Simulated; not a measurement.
# Calculations on CH$_{2}$BOS

**1. Relaxation**

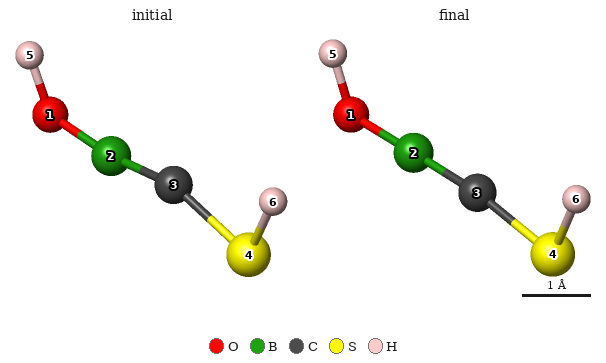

The structure of CH2BOS (multiplicity 2) before (left) and after (right) a relaxation, at one scale.

The picture is a ball-and-stick view, seen from a free direction.

The run was meant to prepare an end point of a later path (hydrogen shift) calculation, from a guessed geometry; whether the relaxed structure still is that end point isn't judged here.

Level of theory: UKS PBE-D4/def2-SVP.

Input
```yaml
crystal:
  periodic: [false, false, false]
  atoms:
    - { symbol: O, position_ang: [0.28753, -0.71195, -1.97556] }
    - { symbol: B, position_ang: [0.16997, -0.47363, -0.68593] }
    - { symbol: C, position_ang: [-0.01985, -0.00121, 0.57555] }
    - { symbol: S, position_ang: [-0.06288, -0.03046, 2.24126] }
    - { symbol: H, position_ang: [0.09531, -0.028, -2.61247] }
    - { symbol: H, position_ang: [-0.47009, 1.24525, 2.45716] }
magnetization:
  spin_polarized: true
  initial_magnetization: 1
basis:
  gaussian: { orbitals: def2-SVP }
hamiltonian:
  xc: pbe
  dispersion: d4
relax:
  f_tol: 0.02
  max_steps: 50
```

Launched with:
```bash
dft run input.yaml --threads 2 --pin off --max-ram 3072MiB --backend cpu --events-out ev --progress --plain --runs-dir out
```

> What changed between the two?

After 7 geometry steps the energy has fallen by 0.088 eV. Largest force component: 1.3 eV/Å at the start, 0.016 eV/Å at the end. The largest move after the best rigid fit is that of C3, 0.14 Å. By element the largest moves are C 0.14 Å, B 0.06 Å, H 0.06 Å, O 0.04 Å, S 0.03 Å. Among the contacts that change: S4–H6 1.356 → 1.389 Å, O1–B2 1.317 → 1.339 Å, O1–H5 0.954 → 0.975 Å, C3–S4 1.667 → 1.646 Å. Among the angles between lasting bonds that change: B2–C3–S4 157.6° → 171.1°, O1–B2–C3 169.6° → 179.2°, B2–O1–H5 120.4° → 114.5°. Cost: 7.4 s on 2 threads of Intel(R) Xeon(R) 6975P-C (Granite Rapids), with other jobs on the host, peak memory 0.19 GiB.

**2. Relaxation**

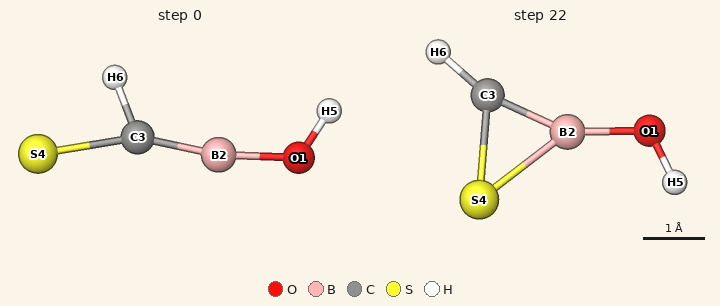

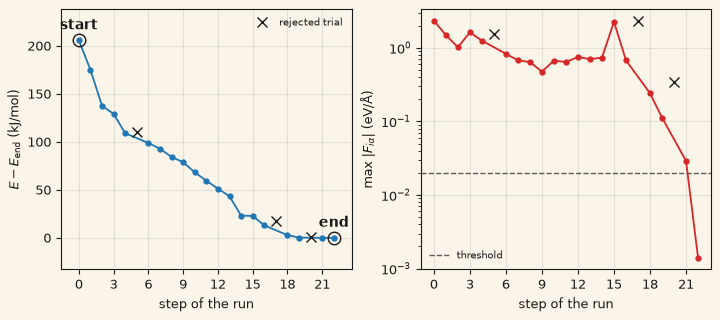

First and last geometry of a relaxation of CH2BOS (multiplicity 2), with the history of the run. Style: ball-and-stick. Shown at a tilt.

The run was meant to prepare an end point of a later path (hydrogen shift) calculation, from a guessed geometry; whether the relaxed structure still is that end point isn't judged here.

Level of theory: UKS PBE-D4/def2-SVP.

The input:
```yaml
crystal:
  periodic: [false, false, false]
  atoms:
    - { symbol: O, position_ang: [0.28753, -0.71195, -1.97556] }
    - { symbol: B, position_ang: [0.16997, -0.47363, -0.68593] }
    - { symbol: C, position_ang: [-0.01985, -0.00121, 0.57555] }
    - { symbol: S, position_ang: [-0.06288, -0.03046, 2.24126] }
    - { symbol: H, position_ang: [0.09531, -0.028, -2.61247] }
    - { symbol: H, position_ang: [-0.34963, 1.02044, 0.76414] }
magnetization:
  spin_polarized: true
  initial_magnetization: 1
basis:
  gaussian: { orbitals: def2-SVP }
hamiltonian:
  xc: pbe
  dispersion: d4
relax:
  f_tol: 0.02
  max_steps: 50
output:
  orbitals: {}
```

Launched with:
```bash
dft run input.yaml --threads 2 --pin off --max-ram 3072MiB --backend cpu --events-out ev --progress --plain --runs-dir out
```

### Read the history and describe the run.

It converged. After 19 accepted moves (22 points after the start) the energy has fallen by 205.7 kJ/mol. The largest force component goes from 2.4 to 0.0014 eV/Å. The line search rejected the trial steps at points 5, 17, 20 of the run, counted from 0. S4 moves most after the best rigid fit: 1.54 Å. Largest moves by element: S 1.54 Å, H 1.26 Å, C 0.74 Å, O 0.48 Å, B 0.43 Å. Some distances before and after: B2–S4 2.970 → 1.875 Å, S4–H6 1.835 → 2.615 Å, C3–S4 1.667 → 1.800 Å, B2–C3 1.360 → 1.445 Å. New bonds form, among them: B2–S4 (2.97 → 1.87 Å). Bond angles that change, for instance: B2–C3–S4 157.6° → 69.6°, S4–C3–H6 80.5° → 127.5°, B2–C3–H6 121.9° → 162.9°.

**3. Path**

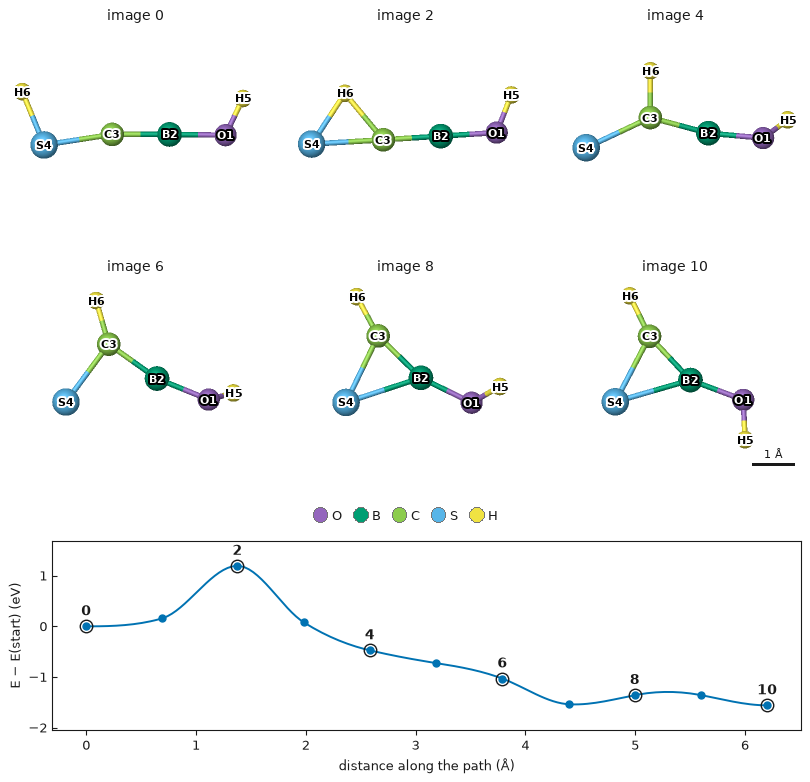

A nudged-elastic-band calculation for CH$_{2}$BOS (multiplicity 2). Images are numbered from 0 (start) to 10 (end). A ball-and-stick model, seen face on.

The calculation used UKS PBE-D4/def2-SVP. Run with 9 movable images; climbing image; force threshold 0.03 eV/Å; iteration limit 60; starting path through a guess of the saddle point.

> Describe the mechanism and the energy profile.

The path has more than one stage, and so few images may leave a stage unresolved. Breaking: S4–H6 (1.39 → 1.46 at the top → 2.61 Å). Forming: B2–S4 (3.01 → 3.09 at the top → 1.87 Å), C3–H6 (2.38 → 1.45 at the top → 1.09 Å). The highest point, image 2, lies 1.19 eV above the start and 2.75 eV above the end; the end is at −1.56 eV relative to the start. The profile has 2 maxima (images 2, 9) with a dip at image 7 (−1.54 eV), so the process runs in steps. The band converged in 28 iterations. The largest component of the band force went from 150 to 0.0081 eV/Å. The climbing image converged on the top of the path. Its vibrational analysis gives one imaginary mode (1274i cm⁻¹), as a transition state must have.

Cost: 3.3 min on 2 threads of Intel(R) Xeon(R) 6975P-C (Granite Rapids), with other jobs on the host, peak memory 0.17 GiB.
